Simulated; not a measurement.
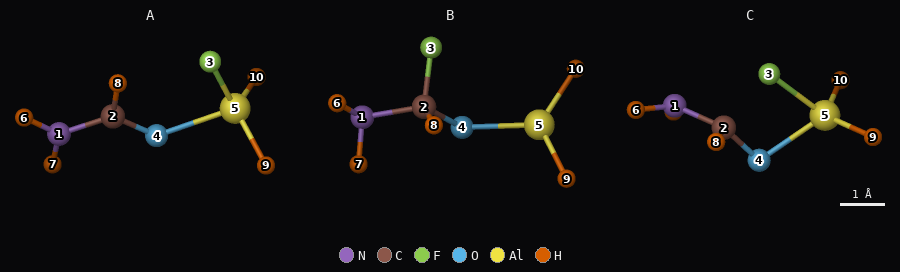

3 geometries from one relaxation of CH$_{5}$AlFNO, in shuffled order. A ball-and-stick model, seen face on.

The run was meant to prepare an end point of a later path (inversion) calculation, from a guessed geometry; whether the relaxed structure still is that end point isn't judged here.

All numbers below come from RKS B3LYP-D4/def2-SVP. Settings: no spin polarisation; force threshold 0.015 eV/Å; at most 40 steps.

**Put them in the order of the run, from the start to the converged end.**

B, C, A. They are steps 0, 16, 34, at +274.7 kJ/mol, +134.7 kJ/mol relative to the last. Over 33 accepted moves (34 points after the start) the energy falls by 274.7 kJ/mol. Largest force component: 2.9 eV/Å at the start, 0.0027 eV/Å at the end. The line search rejected the trial step at point 29 of the run, counted from 0. The largest move after the best rigid fit is that of F3, 2.07 Å. By element the largest moves are F 2.07 Å, H 1.05 Å, O 0.48 Å, Al 0.47 Å, N 0.40 Å, C 0.34 Å. Some distances before and after: C2–F3 1.369 → 2.779 Å, F3–Al5 3.089 → 1.713 Å, C2–O4 1.437 → 1.242 Å, N1–C2 1.483 → 1.329 Å. New bonds form, among them: F3–Al5 (3.09 → 1.71 Å). Bonds break, among them: C2–F3 (1.37 → 2.78 Å). Bond angles that change, for instance: O4–Al5–H9 120.3° → 103.3°, C2–N1–H7 103.6° → 119.9°, O4–Al5–H10 117.0° → 103.4°. Cost: 3.3 min on 2 threads of Intel(R) Xeon(R) Processor @ 2.50GHz (Skylake/Cascade Lake), on a shared host, peak memory 0.22 GiB.
